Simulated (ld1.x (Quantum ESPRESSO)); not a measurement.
# Pseudopotential generation for Sr: PAW, PBE

Task: generate the file, and judge it by its errors in other configurations, its logarithmic derivatives, its ghosts and its cutoff.

Method: ld1.x (Quantum ESPRESSO) 7.5, PBE, scalar-relativistic.

## 1. The atom and the settings

The settings as typed:

```json
{
  "element": "strontium (Sr, Z = 38)",
  "type": "PAW",
  "frozen core": "[Ar] 3d10",
  "valence charge": "10",
  "reference configuration": "4s2 4p6 4d0 5s2 5p0",
  "partial waves": "4s (bound): rcut 1.90, rcutus 2.40 bohr; 5s (bound): rcut 1.90, rcutus 2.40 bohr; 4p (bound): rcut 2.95, rcutus 3.40 bohr; 5p (bound, empty): rcut 2.95, rcutus 3.40 bohr; 4d (bound, empty): rcut 2.55, rcutus 3.20 bohr; 4d channel at 1.2 Ry: rcut 2.55, rcutus 3.20 bohr",
  "local potential": "all-electron potential smoothed inside 2.95 bohr (lloc = -1)",
  "core correction": "Bessel-smoothed model core inside 2.35 bohr",
  "augmentation charge": "BESSEL, radius 2.05 bohr"
}
```

The nodes and maxima of the atom's own shells, from an earlier all-electron run, set the scale for the radii.

All-electron outer shells of the reference configuration (PBE, scalar-relativistic, ld1.x):

```tsv
shell	level (eV)	outermost node (bohr)	outermost maximum (bohr)
3p	-256.15	0.19	0.43
3d	-128.02	–	0.38
4s	-40.90	0.59	1.19
4p	-22.82	0.61	1.33
5s	-3.53	1.65	3.72
5p	-1.28	1.96	4.83
4d	-1.28	0.65	2.12
```

## 2. Generation

File Sr.in:

```
 &input
   title='Sr', zed=38., rel=1, dft='PBE', iswitch=3,
   config='[Kr] 4d0 5s2 5p0',
   nld=3, rlderiv=3.70, eminld=-5.0, emaxld=5.0, deld=0.02
 /
 &inputp
   pseudotype=3, lpaw=.true., tm=.true., lloc=-1, rcloc=2.95,
   nlcc=.true., new_core_ps=.true., rcore=2.35,
   which_augfun='BESSEL', rmatch_augfun=2.05,
   file_pseudopw='Sr.UPF', file_wfcaegen='ae.wfc', file_wfcncgen='nc.wfc', file_beta='beta', file_chi='chi', file_wfcusgen='us.wfc'
 /
6
4S  1  0   2.00   0.00  1.90  2.40  0.0
5S  2  0   2.00   0.00  1.90  2.40  0.0
4P  2  1   6.00   0.00  2.95  3.40  0.0
5P  3  1   0.00   0.00  2.95  3.40  0.0
4D  3  2   0.00   0.00  2.55  3.20  0.0
4D  3  2   0.00   1.20  2.55  3.20  0.0
 &test
   configts(1)='4s2 4p6 4d0 5s2 5p0'
 /
```

Command:

```sh
$ ld1.x < Sr.in > Sr.out
```

Output in Sr.out (without the banner and most projector matrices):

```text
     Program LD1 v.7.5
     --------------------------- All-electron run ----------------------------

     Sr
     scalar relativistic calculation

     atomic number is 38.00
     dft =PBE   lsd =0 sic =0 latt =0  beta=0.20 tr2=1.0E-14
     Exchange-correlation= PBE
                           (   1   4   3   4   0   0   0)
     mesh =1221 r(mesh) = 100.72700 a.u. xmin = -7.00 dx = 0.01250
     1 Ry =  13.60569312 eV, c = 137.03599908

     n l     nl                  e(Ry)          e(Ha)          e(eV)
     1 0     1S 1( 2.00)     -1171.3786      -585.6893    -15937.4181
     2 0     2S 1( 2.00)      -158.6122       -79.3061     -2158.0285
     2 1     2P 1( 6.00)      -140.9331       -70.4665     -1917.4921
     3 0     3S 1( 2.00)       -24.5324       -12.2662      -333.7798
     3 1     3P 1( 6.00)       -18.8270        -9.4135      -256.1538
     4 0     4S 1( 2.00)        -3.0061        -1.5030       -40.9001
     4 1     4P 1( 6.00)        -1.6774        -0.8387       -22.8219
     3 2     3D 1(10.00)        -9.4090        -4.7045      -128.0157
     4 2     4D 1( 0.00)        -0.0942        -0.0471        -1.2814
     5 0     5S 1( 2.00)        -0.2592        -0.1296        -3.5260
     5 1     5P 1( 0.00)        -0.0944        -0.0472        -1.2843

     final scf error:  6.2E-15 reached in  32 iterations

     Etot =   -6358.990249 Ry,   -3179.495124 Ha,  -86518.469900 eV

     Ekin =    6521.055645 Ry,    3260.527822 Ha,   88723.481941 eV
     Encl =  -15314.343636 Ry,   -7657.171818 Ha, -208362.259894 eV
     Eh   =    2644.142363 Ry,    1322.071181 Ha,   35975.389561 eV
     Exc  =    -209.844620 Ry,    -104.922310 Ha,   -2855.081508 eV

     normalization and overlap integrals

     s(1S/1S) =  1.000000  <r> =   0.0392  <r2> =    0.0021  r(max) =   0.0257
     s(2S/2S) =  1.000000  <r> =   0.1725  <r2> =    0.0351  r(max) =   0.1459
     s(2P/2P) =  1.000000  <r> =   0.1504  <r2> =    0.0277  r(max) =   0.1165
     s(3S/3S) =  1.000000  <r> =   0.4920  <r2> =    0.2779  r(max) =   0.4382
     s(3P/3P) =  1.000000  <r> =   0.4985  <r2> =    0.2901  r(max) =   0.4328
     s(4S/4S) =  1.000000  <r> =   1.3570  <r2> =    2.0936  r(max) =   1.1911
     s(4P/4P) =  1.000000  <r> =   1.5674  <r2> =    2.8342  r(max) =   1.3330
     s(3D/3D) =  1.000000  <r> =   0.4983  <r2> =    0.3028  r(max) =   0.3772
     s(4D/4D) =  1.000000  <r> =   3.5366  <r2> =   16.3130  r(max) =   2.1168
     s(5S/5S) =  1.000000  <r> =   4.3329  <r2> =   21.4037  r(max) =   3.7151
     s(5P/5P) =  1.000000  <r> =   5.9219  <r2> =   40.4549  r(max) =   4.8303

     ------------------------ End of All-electron run ------------------------

     --------------------- Generating PAW atomic setup --------------------

      Generating local potential from pseudized AE potential:
      Matching radius rcloc =   2.9500

      Local pseudo, rcloc= 2.967 Estimated cut-off energy=     2.78 Ry

      Computing core charge for nlcc:

       r > 2.37 : true rho core
      Core charge pseudized with two Bessel functions
      Integrated core pseudo-charge :   0.03
      Wfc-us  4S rcutus= 2.429  Estimated cut-off energy=     9.48 Ry
      Wfc-us  5S rcutus= 2.429  Estimated cut-off energy=    19.43 Ry
      Wfc-us  4P rcutus= 3.362  Estimated cut-off energy=     7.85 Ry
      Wfc-us  5P rcutus= 3.362  Estimated cut-off energy=    14.80 Ry
      Wfc-us  4D rcutus= 3.198  Estimated cut-off energy=    11.05 Ry
      Wfc-us  4D rcutus= 3.198  Estimated cut-off energy=    20.96 Ry

     Required augmentation: BESSEL   radius:    2.050000
     Suggested rho cutoff for augmentation:  23.29 Ry

     Estimated PAW energy = -260.130977 Ryd

     The PAW screened D coefficients
     0.05999     0.80925     0.00000     0.00000     0.00000     0.00000
     0.80925     0.31310     0.00000     0.00000     0.00000     0.00000
     0.00000     0.00000    -1.37552     0.20338     0.00000     0.00000
     0.00000     0.00000     0.20338    -0.11029     0.00000     0.00000
     0.00000     0.00000     0.00000     0.00000    -0.11744    -0.05535
     0.00000     0.00000     0.00000     0.00000    -0.05535    -0.98730

     The PAW descreened D coefficients (US)
     0.77162     0.04959     0.00000     0.00000     0.00000     0.00000
     0.04959    -0.31643     0.00000     0.00000     0.00000     0.00000
     0.00000     0.00000     2.98126    -0.96219     0.00000     0.00000
     0.00000     0.00000    -0.96219    -2.35169     0.00000     0.00000
     0.00000     0.00000     0.00000     0.00000     0.78153    -0.36166
     0.00000     0.00000     0.00000     0.00000    -0.36166    -2.93554

     ------------------- End of pseudopotential generation -------------------

     [... the all-electron block is printed once more ...]


     Computing logarithmic derivative in   3.69206
     Computing logarithmic derivative in   3.69206
     Computing the partial wave expansion
     R is outside the sphere for l=    0 j= 0.00
     R is outside the sphere for l=    0 j= 0.00
     R is outside the sphere for l=    1 j= 0.00
     R is outside the sphere for l=    1 j= 0.00
     R is outside the sphere for l=    2 j= 0.00
     R is outside the sphere for l=    2 j= 0.00

     ---------------------- Testing the pseudopotential ----------------------

     Sr
     scalar relativistic calculation

     atomic number is 38.00   valence charge is 10.00
     dft = SLA  PW   PBX  PBC   lsd =0 sic =0 latt =0  beta=0.20 tr2=1.0E-14
     mesh =1221 r(mesh) = 100.72700 xmin = -7.00 dx = 0.01250

     n l     nl             e AE (Ry)        e PS (Ry)    De AE-PS (Ry)
     1 0     4S   1( 2.00)       -3.00610       -3.00603       -0.00007
     2 1     4P   1( 6.00)       -1.67738       -1.67732       -0.00006
     3 2     4D   1( 0.00)       -0.09418       -0.09416       -0.00002
     2 0     5S   1( 2.00)       -0.25916       -0.25915       -0.00001
     3 1     5P   1( 0.00)       -0.09440       -0.09440        0.00001

     eps = 2.7E-15  iter =  6

     Etot =   -6358.990249 Ry,   -3179.495124 Ha,  -86518.469900 eV
     Etotps =  -260.130975 Ry,    -130.065487 Ha,   -3539.262215 eV

     Ekin =      93.480921 Ry,      46.740461 Ha,    1271.872728 eV
     Encl =    -191.221384 Ry,     -95.610692 Ha,   -2601.699470 eV
     Ehrt =      47.454227 Ry,      23.727113 Ha,     645.647650 eV
     Ecxc =    -209.844739 Ry,    -104.922370 Ha,   -2855.083122 eV
     (Ecc =      -0.007367 Ry,      -0.003683 Ha,      -0.100229 eV)

     ---------------------- End of pseudopotential test ----------------------
```

It took 5 s on 1 thread of Intel Xeon Platinum 8375C at 2.90GHz, shared host. (Generation and the later configuration tests together.)

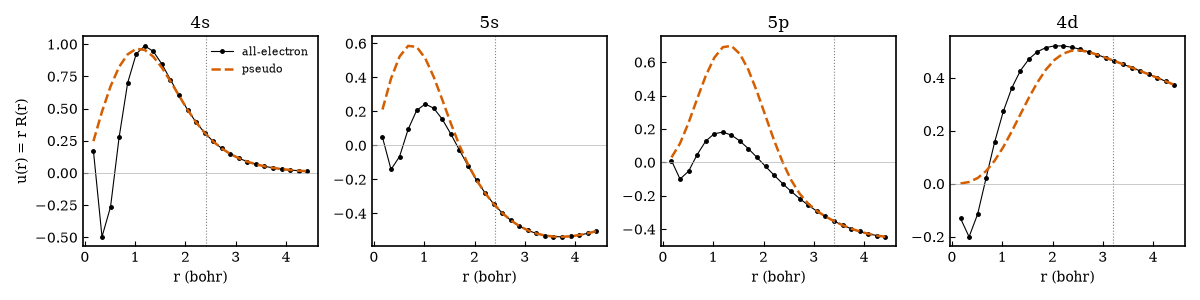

All-electron and pseudo partial waves (4s, 5s, 5p, 4d), with the matching radii dotted. The curves join 26 sampled radii, too few to resolve the innermost nodes.

## 3. Configuration tests

File Sr.test.in:

```
 &input
   title='Sr', zed=38., rel=1, dft='PBE', iswitch=2,
   config='[Kr] 4d0 5s2 5p0'
 /
 &test
   file_pseudo='Sr.UPF', nconf=8,
   configts(1)='4s2 4p6 4d0 5s2 5p0',
   configts(2)='4s2 4p6 4d0 5s1 5p0',
   configts(3)='4s2 4p6 4d0 5s0 5p0',
   configts(4)='4s2 4p6 4d0 5s1.5 5p0',
   configts(5)='4s2 4p6 4d0.5 5s1.5 5p0',
   configts(6)='4s2 4p6 4d0 5s0 5p1',
   configts(7)='4s2 4p6 4d0 5s0 5p2',
   configts(8)='4s2 4p6 4d1 5s1 5p0'
 /
```

Command:

```sh
$ ld1.x < Sr.test.in > Sr.test.out
```

Sr.test.out, the pseudopotential blocks, each with the warnings that came before it:

```text
     ---------------------- Testing the pseudopotential ----------------------

     Sr
     scalar relativistic calculation

     atomic number is 38.00   valence charge is 10.00
     dft =SLA  PW   PBX  PBC   lsd =0 sic =0 latt =0  beta=0.20 tr2=1.0E-14
     mesh =1221 r(mesh) = 100.72700 xmin = -7.00 dx = 0.01250

     n l     nl             e AE (Ry)        e PS (Ry)    De AE-PS (Ry)
     1 0     4S   1( 2.00)       -3.00610       -3.00603       -0.00007
     2 1     4P   1( 6.00)       -1.67738       -1.67732       -0.00006
     3 2     4D   1( 0.00)       -0.09418       -0.09416       -0.00002
     2 0     5S   1( 2.00)       -0.25916       -0.25915       -0.00001
     3 1     5P   1( 0.00)       -0.09440       -0.09440        0.00001

     eps = 2.6E-15  iter =  6

     Etot =   -6358.990249 Ry,   -3179.495124 Ha,  -86518.469900 eV
     Etotps =  -260.130975 Ry,    -130.065487 Ha,   -3539.262213 eV

     Ekin =      93.480921 Ry,      46.740461 Ha,    1271.872729 eV
     Encl =    -191.221384 Ry,     -95.610692 Ha,   -2601.699469 eV
     Ehrt =      47.454227 Ry,      23.727113 Ha,     645.647649 eV
     Ecxc =    -209.844739 Ry,    -104.922370 Ha,   -2855.083122 eV
     (Ecc =      -0.007367 Ry,      -0.003683 Ha,      -0.100229 eV)

     ---------------------- End of pseudopotential test ----------------------

     BEWARE! Errors in PS-KS equations
     Warning: n=1, l=0 expected 0 nodes, found 1
     Warning: n=2, l=0 expected 1 nodes, found 2
     Warning: n=2, l=1 expected 0 nodes, found 1
     ---------------------- Testing the pseudopotential ----------------------

     Sr
     [...]
     n l     nl             e AE (Ry)        e PS (Ry)    De AE-PS (Ry)
     1 0     4S   1( 2.00)       -3.47143       -3.56835        0.09692  !
     2 1     4P   1( 6.00)       -2.13981       -2.14145        0.00164
     3 2     4D   1( 0.00)       -0.49904       -0.49904        0.00000
     2 0     5S   1( 1.00)       -0.61357       -0.65441        0.04084  !
     3 1     5P   1( 0.00)       -0.39857       -0.39857        0.00000

     eps = 2.5E-17  iter = 20

     Etot =   -6358.557701 Ry,   -3179.278851 Ha,  -86512.584789 eV
     Etotps =  -218.803714 Ry,    -109.401857 Ha,   -2976.976186 eV
     dEtot_ae =       0.432548 Ry
     dEtot_ps =      41.327261 Ry,   Delta E=     -40.894713 Ry

     [...]
     ---------------------- End of pseudopotential test ----------------------

     BEWARE! Errors in PS-KS equations
     ---------------------- Testing the pseudopotential ----------------------

     Sr
     [...]
     n l     nl             e AE (Ry)        e PS (Ry)    De AE-PS (Ry)
     1 0     4S   1( 2.00)       -4.02216       -4.03756        0.01541  !
     2 1     4P   1( 6.00)       -2.68392       -2.68392        0.00000
     3 2     4D   1( 0.00)       -0.97686       -0.97686        0.00000
     2 0     5S   1( 0.00)       -0.99935       -0.99935        0.00000
     3 1     5P   1( 0.00)       -0.72096       -0.72096        0.00000

     eps = 8.6E-19  iter =  4

     Etot =   -6357.748724 Ry,   -3178.874362 Ha,  -86501.578090 eV
     Etotps =  -222.342575 Ry,    -111.171287 Ha,   -3025.124842 eV
     dEtot_ae =       1.241525 Ry
     dEtot_ps =      37.788400 Ry,   Delta E=     -36.546875 Ry

     [...]
     ---------------------- End of pseudopotential test ----------------------

     ---------------------- Testing the pseudopotential ----------------------

     Sr
     [...]
     n l     nl             e AE (Ry)        e PS (Ry)    De AE-PS (Ry)
     1 0     4S   1( 2.00)       -3.22695       -3.23440        0.00745  !
     2 1     4P   1( 6.00)       -1.89714       -1.90413        0.00699  !
     3 2     4D   1( 0.00)       -0.28596       -0.28786        0.00191
     2 0     5S   1( 1.50)       -0.43071       -0.43188        0.00118
     3 1     5P   1( 0.00)       -0.24050       -0.23989       -0.00061

     eps = 7.1E-15  iter = 17

     Etot =   -6358.818329 Ry,   -3179.409165 Ha,  -86516.130813 eV
     Etotps =  -259.958806 Ry,    -129.979403 Ha,   -3536.919742 eV
     dEtot_ae =       0.171920 Ry
     dEtot_ps =       0.172168 Ry,   Delta E=      -0.000249 Ry

     [...]
     ---------------------- End of pseudopotential test ----------------------

     ---------------------- Testing the pseudopotential ----------------------

     Sr
     [...]
     n l     nl             e AE (Ry)        e PS (Ry)    De AE-PS (Ry)
     1 0     4S   1( 2.00)       -2.96274       -2.96156       -0.00119
     2 1     4P   1( 6.00)       -1.63769       -1.63633       -0.00136
     3 2     4D   1( 0.50)       -0.07617       -0.07613       -0.00004
     2 0     5S   1( 1.50)       -0.24765       -0.24743       -0.00022
     3 1     5P   1( 0.00)       -0.09002       -0.09058        0.00056

     eps = 6.2E-15  iter = 14

     Etot =   -6358.906033 Ry,   -3179.453017 Ha,  -86517.324087 eV
     Etotps =  -260.046741 Ry,    -130.023370 Ha,   -3538.116155 eV
     dEtot_ae =       0.084216 Ry
     dEtot_ps =       0.084234 Ry,   Delta E=      -0.000018 Ry

     [...]
     ---------------------- End of pseudopotential test ----------------------

     BEWARE! Errors in PS-KS equations
     ---------------------- Testing the pseudopotential ----------------------

     Sr
     [...]
     n l     nl             e AE (Ry)        e PS (Ry)    De AE-PS (Ry)
     1 0     4S   1( 2.00)       -3.56278       -3.41475       -0.14803  !
     2 1     4P   1( 6.00)       -2.22840       -2.22840        0.00000
     3 2     4D   1( 0.00)       -0.56456       -0.56456        0.00000
     2 0     5S   1( 0.00)       -0.66104       -0.66104        0.00000
     3 1     5P   1( 1.00)       -0.44458       -0.41238       -0.03220  !

     eps = 2.6E-22  iter =  4

     Etot =   -6358.341830 Ry,   -3179.170915 Ha,  -86509.647715 eV
     Etotps =  -218.776182 Ry,    -109.388091 Ha,   -2976.601593 eV
     dEtot_ae =       0.648419 Ry
     dEtot_ps =      41.354793 Ry,   Delta E=     -40.706374 Ry

     [...]
     ---------------------- End of pseudopotential test ----------------------

     ---------------------- Testing the pseudopotential ----------------------

     Sr
     [...]
     n l     nl             e AE (Ry)        e PS (Ry)    De AE-PS (Ry)
     1 0     4S   1( 2.00)       -3.19309       -3.04932       -0.14376  !
     2 1     4P   1( 6.00)       -1.86001       -1.73115       -0.12886  !
     3 2     4D   1( 0.00)       -0.21958       -0.15752       -0.06206  !
     2 0     5S   1( 0.00)       -0.34784       -0.28756       -0.06028  !
     3 1     5P   1( 2.00)       -0.16686       -0.16039       -0.00647  !

     eps = 6.0E-15  iter = 23

     Etot =   -6358.644305 Ry,   -3179.322153 Ha,  -86513.763094 eV
     Etotps =  -259.802750 Ry,    -129.901375 Ha,   -3534.796486 eV
     dEtot_ae =       0.345944 Ry
     dEtot_ps =       0.328225 Ry,   Delta E=       0.017719 Ry

     [...]
     ---------------------- End of pseudopotential test ----------------------

     ---------------------- Testing the pseudopotential ----------------------

     Sr
     [...]
     n l     nl             e AE (Ry)        e PS (Ry)    De AE-PS (Ry)
     1 0     4S   1( 2.00)       -2.93437       -2.93374       -0.00063
     2 1     4P   1( 6.00)       -1.61214       -1.61107       -0.00107
     3 2     4D   1( 1.00)       -0.06696       -0.06700        0.00004
     2 0     5S   1( 1.00)       -0.24182       -0.24146       -0.00036
     3 1     5P   1( 0.00)       -0.08957       -0.09034        0.00077

     eps = 4.2E-15  iter = 22

     Etot =   -6358.819402 Ry,   -3179.409701 Ha,  -86516.145411 eV
     Etotps =  -259.960203 Ry,    -129.980101 Ha,   -3536.938741 eV
     dEtot_ae =       0.170847 Ry
     dEtot_ps =       0.170772 Ry,   Delta E=       0.000075 Ry

     [...]
     ---------------------- End of pseudopotential test ----------------------
```

3 tests gave no usable energy difference (4s2 4p6 4d0 5s1 5p0; 4s2 4p6 4d0 5s0 5p0; 4s2 4p6 4d0 5s0 5p1).

Energies count from the reference configuration 4s2 4p6 4d0 5s2 5p0; the error is all-electron less pseudo.

| valence configuration | charge | ΔE all-electron (eV) | error AE − PS (meV) |
| --- | --- | --- | --- |
| 4s2 4p6 4d0 5s1.5 5p0 | +0.5 | 2.339 | -3.4 |
| 4s2 4p6 4d0.5 5s1.5 5p0 | 0 | 1.146 | -0.2 |
| 4s2 4p6 4d0 5s0 5p2 | 0 | 4.707 | +241 |
| 4s2 4p6 4d1 5s1 5p0 | 0 | 2.324 | +1.0 |

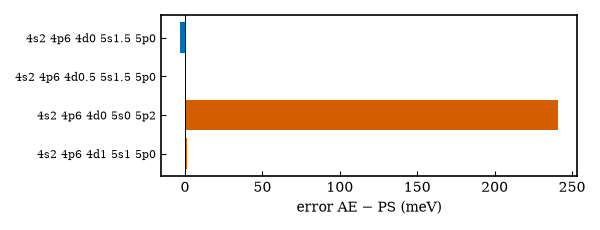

Error of the potential in each test configuration.

## 4. Scattering by logarithmic derivatives

Taken from the files of the generation run. The phase is arctan(r·u′/u) with u = r·R, unwrapped, with energies in Ry. A pole is an energy at which the radial function vanishes at the test radius. The pseudo phase is shifted by a multiple of π to meet the all-electron one at the reference energy. Levels narrower than the energy grid can be missing from the poles. Left out: s, p, where the overlap operator is not positive , so their phases aren't trusted. The last column is the largest difference on the grid between −1 and +1 Ry.

```tsv
channel	radius (bohr)	reference (Ry)	poles AE	poles PS	window around the reference with phases within 0.05 rad (Ry)	largest difference near zero (rad)
d	3.69	-0.09	0.25, 3.12	0.24, 2.73	below 2.6	0.003
```

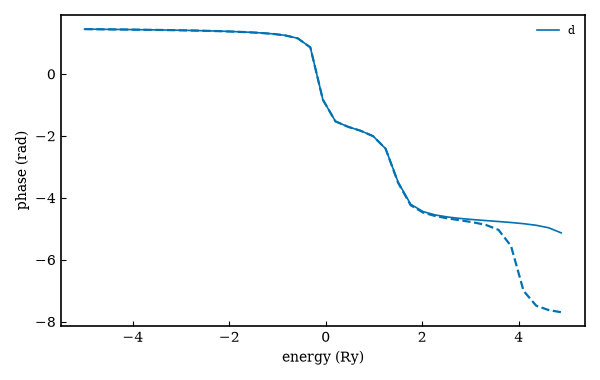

All-electron (solid) and pseudo (dashed) phases against energy.

## 5. Plane-wave convergence, by spherical Bessel functions

This step uses the generator's waves and projectors in a separate script. Basis: spherical Bessel functions vanishing at 20 bohr, q² up to the cutoff; potential fixed at the reference.

No cutoffs are read. The overlap operator is not positive in s, p (lowest eigenvalue -14.044), so the test is not defined there. The ghost test is not conclusive.

## 6. Summary of results

```
                                                quantity                                                 value
                                                 cutoffs                                        not determined
                                            bound ghosts                                        not determined
                            largest test error (AE − PS)  +241 meV, for 4s2 4p6 4d0 5s0 5p2 (3 tests unsolved)
largest phase difference near zero energy, channels read                                             0.003 rad
         lowest eigenvalue of the overlap (Bessel basis)                                           -14.044 (s)
```

What this shows: The overlap operator is not positive definite in s, p, so a plane-wave run would break down once the basis is large enough. The worst unpolarised test, 4s2 4p6 4d0 5s0 5p2, is off by 241 meV on 4.7 eV; by total energies transferability rates as poor. Of the tests 3 gave no usable energy difference, which is a warning in itself. No cutoffs are read. Ghosts could not be judged. Near zero energy the phases of the channels with partial waves that could be evaluated agree within 0.003 rad.
